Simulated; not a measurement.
# Tl2Br3: a closer look at a trial structure, part 2 of 2

This session takes a relaxed cell of Tl2Br3 and sets out to see whether it has a gap, which orbitals make up the states near it and how charge is shared, tighten the relaxation, test it by its phonons and see how the gap depends on the functional.

DFT PBE, scalar-relativistic, plane waves, PAW. Earlier steps stand in the parts before.

## Step 6: Level of theory: LDA

The input, input.yaml:

```yaml
crystal:
  lattice:
    - [5.8061847728, 0.0, 0.0]
    - [0.0, 5.8061847728, 0.0]
    - [0.0, 0.0, 5.8061847728]
  atoms:
    - { symbol: Tl, position: [0.0, 0.0, 0.0] }
    - { symbol: Tl, position: [0.5, 0.5, 0.5] }
    - { symbol: Br, position: [0.5, 0.0, 0.0] }
    - { symbol: Br, position: [0.0, 0.5, 0.0] }
    - { symbol: Br, position: [0.0, 0.0, 0.5] }
basis:
  ecutwfc: 420
kpoints:
  mp_grid: { grid: [8, 8, 8] }
  band_path:
    path:
      - [[0.0, 0.0, 0.0], [0.0, 0.5, 0.0], [0.5, 0.5, 0.0], [0.0, 0.0, 0.0], [0.5, 0.5, 0.5], [0.0, 0.5, 0.0]]
      - [[0.5, 0.5, 0.5], [0.5, 0.5, 0.0]]
    npoints: 14
hamiltonian:
  xc: lda
scf:
  occupations: { method: gaussian, width: 0.1 }
  n_extra_bands: 12
output:
  forces: true
  stress: true
  eigenvalues: true
  populations: true
  dos: { projected: true, de: 0.02, nscf_kmesh: { grid: [10, 10, 10] } }
  bader: true
  write_density: true
  write_potential: true
  elf: true
  volumetric_format: npy
```

The run is started by

```bash
> dft run input.yaml --threads 1 --pin off --max-ram 2048MiB --backend cpu --events-out ev --progress --plain --runs-dir out
```

What it wrote:

```text
Warning: RAYON_NUM_THREADS=1 ignored (pool sized by the plan → 1); use --threads N
scf.n_extra_bands = 12 over 24 filled bands (N_el = 47.0): the run solves 36 bands
Engine: dft, aarch64-unknown-linux-gnu
Pseudopotentials: kind: paw
Pseudopotential: Tl, paw, valence charge 13, recommended cutoff 420 eV (normal), Tl.paw
Pseudopotential: Br, paw, valence charge 7, recommended cutoff 420 eV (normal), Br.paw
Functional definition: SPW92
  exchange = slater_x
  correlation = pw_c
Crystal: 5 atoms, lattice volume = 195.737 Å³
Basis set: ecut = 420 eV, 3887 PW (Γ)
Bands: 36, of which v1, the nominal top of the filled ones, is band 24 counted from 1 (23 counted from 0)
Symmetry: 48 space group operations
Space group: Pm-3m (ITA 221), of the structure as read, at distance tolerance 5.8e-5 Å
k-points: 35 of 512
Non-local potential: Tl, projectors of the file, l = 0: 2, l = 1: 2, l = 2: 2, l = 3: 1
Non-local potential: Br, projectors of the file, l = 0: 2, l = 1: 2, l = 2: 2
PAW form: soft (Blöchl's): semilocal exchange-correlation on the pseudo side does not see the compensation charge
PAW frozen core: Tl, regenerated for the run's functional, and the local potential with it (the file was generated under x = pbe(κ = 0.804, μ = 0.2195149727645171), c = pbe(β = 0.06672455060314922))
PAW frozen core: Br, regenerated for the run's functional, and the local potential with it (the file was generated under x = pbe(κ = 0.804, μ = 0.2195149727645171), c = pbe(β = 0.06672455060314922))
PAW one-centre angular grid: Tl, 590 points (default); XC on 64 Gauss nodes
PAW one-centre angular grid: Br, 110 points (default); XC on 64 Gauss nodes
Initial density: superposition of atomic densities (neutral atoms: chi_scale 0, normalization atom), corrected by the library's trained network
Initial wavefunctions: pseudopotential atomic-orbital guess
Functional: x = slater, c = lda
SCF iter   1: F=—  HF=-30377.048605 eV  |F-HF|=—  |Δ(HF+E_count)|=         —  Δρ=3.81e-3  dr2=2.40e-2  ethr=1.77e-3  ⟨swp⟩=8.4  Hψ=6473  notcnv=0  defer=48
preconditioner: auto → Kerker (q_TF=auto, 2.151 Å⁻¹)  [metal: Δε(μ)=0.060 eV  Ē_g=13.390 eV  σ=0.100 eV  W_gap=0.33  n_scr=26 (ndim 8)  ℏωp=18.2 eV  f_vac=0.042  D(μ)=1.16/eV (n_scr^D=0)]
SCF iter   2: F=—  HF=-30377.038964 eV  |F-HF|=—  |Δ(HF+E_count)|=   9.64e-3  Δρ=2.18e-3  dr2=8.79e-3  ethr=5.10e-5  ⟨swp⟩=2.1  Hψ=2029  notcnv=0  defer=61
SCF iter   3: F=—  HF=-30377.036339 eV  |F-HF|=—  |Δ(HF+E_count)|=   2.62e-3  Δρ=3.92e-4  dr2=6.04e-4  ethr=1.87e-5  ⟨swp⟩=2.9  Hψ=1903  notcnv=0  defer=61
SCF iter   4: F=—  HF=-30377.036257 eV  |F-HF|=—  |Δ(HF+E_count)|=   8.17e-5  Δρ=1.20e-4  dr2=5.98e-5  ethr=1.29e-6  ⟨swp⟩=2.1  Hψ=1525  notcnv=0  defer=61
SCF iter   5: F=—  HF=-30377.036252 eV  |F-HF|=—  |Δ(HF+E_count)|=   5.02e-6  Δρ=3.98e-5  dr2=1.23e-5  ethr=1.27e-7  ⟨swp⟩=2.4  Hψ=1712  notcnv=0  defer=61
SCF iter   6: F=—  HF=-30377.036249 eV  |F-HF|=—  |Δ(HF+E_count)|=   2.79e-6  Δρ=1.60e-5  dr2=2.82e-6  ethr=2.63e-8  ⟨swp⟩=2.3  Hψ=1516  notcnv=0  defer=61
SCF iter   7: F=—  HF=-30377.036248 eV  |F-HF|=—  |Δ(HF+E_count)|=   1.21e-6  Δρ=7.79e-6  dr2=3.02e-7  ethr=6.00e-9  ⟨swp⟩=2.7  Hψ=1697  notcnv=0  defer=61
SCF iter   8: F=-30377.036248 eV  HF=-30377.036248 eV  |F-HF|=8.97e-9  |Δ(HF+E_count)|=   1.94e-9  Δρ=1.75e-6  dr2=5.68e-9  ethr=2.13e-10  ⟨swp⟩=15.7  Hψ=9842  notcnv=0
SCF 1 converged in 8 iterations: F = -30377.036248 eV  dr2 = 5.68e-9
NSCF: frozen V_eff on 86 k-points
NSCF: frozen V_eff on 56 k-points
SCF converged after 8 iterations
Free energy (F): -30377.036248 eV
Harris-Foulkes:  -30377.036248 eV  (|F-HF|=8.97e-9)
Internal energy: -30377.030486 eV  (E = F + TS)
E sigma→0 (E₀):  -30377.033367 eV
Entropy (-TS):   -0.005762 eV (-1.152 meV/atom)
Fermi energy:    2.845100 eV
--- Per-component energies (eV) ---
  E_band       = -226.062115
  E_kinetic    = 1062.122082
  E_local      = -3292.388992  (includes V_loc(G=0)·N_el)
  E_nonlocal   = 859.519588
  E_hartree    = 1162.815466
  E_xc         = -1235.925655
  E_vxc        = -593.507154  (∫ρ·V_xc dr)
  E_paw        = -26219.288992  (= ΣΔE_a)
  E_vpaw       = -587.439611  (= ΣTr[D̂ρ^β])
  E_aug_tail   = 0.000060  (compensation charges beyond the density's cutoff)
  E_ewald      = -2714.220456
  E_core_change = 0.336412  (= ΣΔE_core)
  E_smearing   = -0.005762  (= −TS)
  E_closure    = 0.000000  (closes the sum)
  Σ components = -30377.036248   (vs F -30377.036248, Δ=0.00e0)
--- Forces (eV/Å), atoms counted from 1 ---
  atom   1  Tl    -0.00000000    -0.00000000    -0.00000000
  atom   2  Tl     0.00000000    -0.00000000    -0.00000000
  atom   3  Br    -0.00000000    -0.00000000     0.00000000
  atom   4  Br     0.00000000    -0.00000000     0.00000000
  atom   5  Br     0.00000000     0.00000000    -0.00000000
  max |Σ_I F_I| component: 1.26e-28 eV/Å
--- Stress (GPa, compression-positive) ---
       -2.716475       0.000000       0.000000
        0.000000      -2.716475       0.000000
       -0.000000       0.000000      -2.716475
  P = ⅓ Tr σ = -2.7165 GPa (-27.165 kbar)
--- Band table (eV; the first three rows and the last of 35) ---
  k-point 0: bands = ["-11.5876", "-11.2685", "-11.2685", "-8.4181", "-8.4181", "-8.4171", "-8.4171", "-8.4171", "-7.6848", "-7.6848", "-7.6848", "-7.4944", "-7.4944", "-2.3909", "-1.2574", "-0.8725", "-0.8725", "-0.8725", "1.1534", "1.1534", "1.1534", "1.1602", "1.1602", "1.1602", "6.2667", "6.2667", "6.2667", "8.4978", "8.4978", "8.5755", "9.4375", "9.4375", "9.4375", "10.8027", "10.8027", "10.8027"]
  k-point 1: bands = ["-11.5719", "-11.2681", "-11.2660", "-8.4184", "-8.4177", "-8.4173", "-8.4173", "-8.4171", "-7.6858", "-7.6858", "-7.6848", "-7.5388", "-7.4944", "-2.4130", "-1.7346", "-0.8482", "-0.8482", "-0.2736", "1.1237", "1.1237", "1.1440", "1.1651", "1.1651", "1.2837", "5.9286", "6.1928", "6.1928", "8.6295", "8.6424", "9.0186", "9.4909", "9.5327", "9.5327", "10.2998", "10.8603", "10.8603"]
  k-point 2: bands = ["-11.5337", "-11.2672", "-11.2589", "-8.4191", "-8.4178", "-8.4178", "-8.4170", "-8.4169", "-7.6883", "-7.6883", "-7.6848", "-7.6470", "-7.4945", "-2.4651", "-2.1769", "-0.7863", "-0.7863", "0.4005", "1.0413", "1.0413", "1.1056", "1.1846", "1.1846", "1.7283", "5.3467", "6.0333", "6.0333", "8.7601", "9.0448", "9.3079", "9.6460", "9.6724", "9.6724", "10.0122", "11.1447", "11.1447"]
  k-point 34: bands = ["-11.2387", "-11.2387", "-11.2387", "-8.4154", "-8.4154", "-8.4146", "-8.4146", "-8.4146", "-7.9024", "-7.9024", "-7.6992", "-7.6992", "-7.6992", "-4.1941", "-2.3333", "0.1264", "0.1264", "0.1264", "1.3991", "1.3991", "1.6723", "1.6723", "1.6723", "4.8120", "6.0080", "6.0080", "6.0080", "6.1614", "6.1614", "6.1614", "10.4374", "10.4374", "10.4374", "10.5542", "11.8794", "11.8794"]
--- Löwdin populations: 5 sites ---
  site symbol       q [e]
     0     Tl     12.9333
     1     Tl     12.4983
     2     Br      7.1587
     3     Br      7.1587
     4     Br      7.1587
  spilling = 0.001967 (of n_electrons = 47.000000)
--- Bader charges: 5 sites ---
  site symbol  charge [e]  shift [e]
     0     Tl      0.7640     0.0000
     1     Tl      0.7933     0.0000
     2     Br     -0.5191     0.0000
     3     Br     -0.5191     0.0000
     4     Br     -0.5191     0.0000
  estimated error of the sums over rays = 2.9e-4 e
```

It took 64 s on 1 thread of Arm Neoverse V2, shared host; peak memory 0.58 GiB.

Per atom:

```
atom  Löwdin electrons  Bader charge (e)  Bader volume (Å³)
 Tl1             12.93             +0.76               24.1
 Tl2             12.50             +0.79               43.5
 Br3              7.16             -0.52               42.3
 Br4              7.16             -0.52               42.3
 Br5              7.16             -0.52               42.3
```

From bands.tsv, the levels nearest the Fermi level at the path's corners, in eV from the Fermi level:

| point | band 20 | band 21 | band 22 | band 23 | band 24 | band 25 | band 26 | band 27 |
| --- | --- | --- | --- | --- | --- | --- | --- | --- |
| Γ | -1.69 | -1.69 | -1.69 | -1.69 | -1.69 | 3.42 | 3.42 | 3.42 |
| X | -1.93 | -1.79 | -1.63 | -1.63 | -0.04 | 1.90 | 3.00 | 3.00 |
| M | -1.84 | -1.84 | -1.45 | -1.18 | 1.02 | 2.56 | 2.68 | 2.68 |
| Γ | -1.69 | -1.69 | -1.69 | -1.69 | -1.69 | 3.42 | 3.42 | 3.42 |
| R | -1.45 | -1.17 | -1.17 | -1.17 | 1.97 | 3.16 | 3.16 | 3.16 |
| X | -1.93 | -1.79 | -1.63 | -1.63 | -0.04 | 1.90 | 3.00 | 3.00 |
| R | -1.45 | -1.17 | -1.17 | -1.17 | 1.97 | 3.16 | 3.16 | 3.16 |
| M | -1.84 | -1.84 | -1.45 | -1.18 | 1.02 | 2.56 | 2.68 | 2.68 |

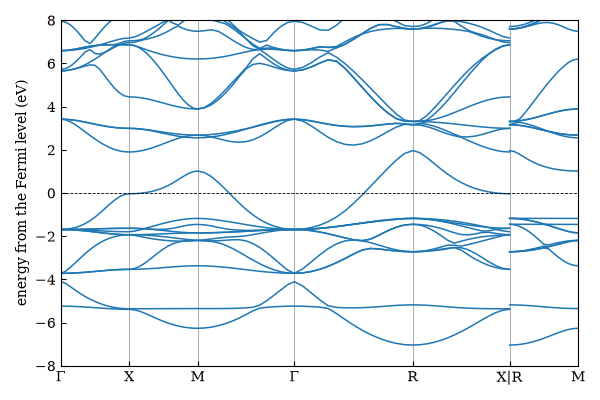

Bands along the path. Deeper bands lie below the window drawn.

States per cell in windows of 1 eV, from dos.tsv and pdos.tsv (zero at the Fermi level):

```csv
from,to,total,Tl 6s,Tl 6p,Br 4p
-7,-6,1.07,0.59,0.02,0.42
-6,-5,2.86,2.35,0.05,0.40
-5,-4,0.06,0.04,0.00,0.02
-4,-3,2.15,0.02,0.49,1.61
-3,-2,5.70,0.20,0.59,4.79
-2,-1,8.38,0.04,0.17,8.08
-1,0,0.80,0.23,0.05,0.49
0,1,0.87,0.30,0.07,0.46
1,2,0.15,0.04,0.06,0.05
2,3,4.60,0.01,4.06,0.35
3,4,2.01,0.00,1.71,0.16
4,5,1.72,0.02,1.23,0.18
5,6,1.84,0.02,1.08,0.27
```

A further 26 or so states lie below the table's range.

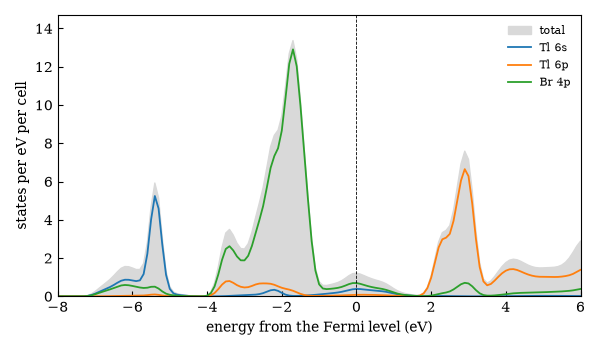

Total and projected density of states, smoothed over about 0.40 eV.

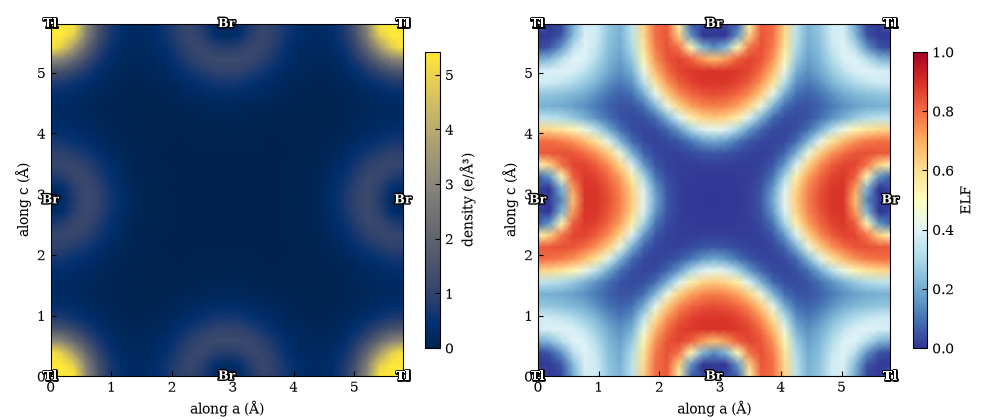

Density (left) and ELF (right) in a lattice plane of the grid's cell (edges 5.81 and 5.81 Å, at 0.000 of the third edge), which holds Tl and Br. Only atoms in the plane are labelled; the density scale stops at 5.42 e/Å³. Both are smooth fields of the valence electrons: close to the nuclei they are not physical.

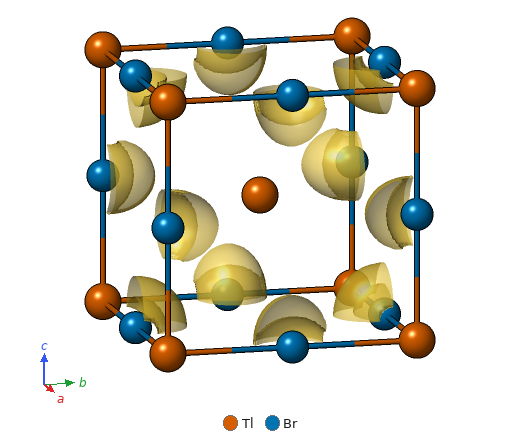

Surface of ELF = 0.84, drawn in one cell.

The highest ELF values outside the cores: 0.90 beside Br, off the lines to its neighbours, 0.9 Å from Br.

## Step 7: The levels side by side

```
level  gap (eV)  pressure (GPa)  CPU time  against the first
  PBE      0.00             0.0      61 s                × 1
  LDA      0.00            -2.7      64 s              × 1.1
```

All at the geometry relaxed with the first.

## Step 8: Summary of results

What follows sums up all 2 parts.

```
                       quantity                          value
                            gap                   none (metal)
      states at the Fermi level           1.25 per eV per cell
                  Bader charges           Tl +0.82, Br -0.55 e
                      gap (LDA)                   none (metal)
states at the Fermi level (LDA)           1.30 per eV per cell
            Bader charges (LDA)  Tl +0.76 to +0.79, Br -0.52 e
```

What this shows: There is no gap at this level. Of the projected weight within 0.25 eV of the Fermi level, the largest part is Br 4p (57 %) and Tl 6s (34 %). Bader charges reach 0.8 e, so charge transfer in this metal is moderate. All levels find a metal. At this fixed cell LDA gives -2.7 GPa, so it would relax to a smaller volume. Spin-orbit coupling is left out, which matters for the bands of Tl. Spin polarisation is off in the runs that give these values; a magnetic solution could lie lower.
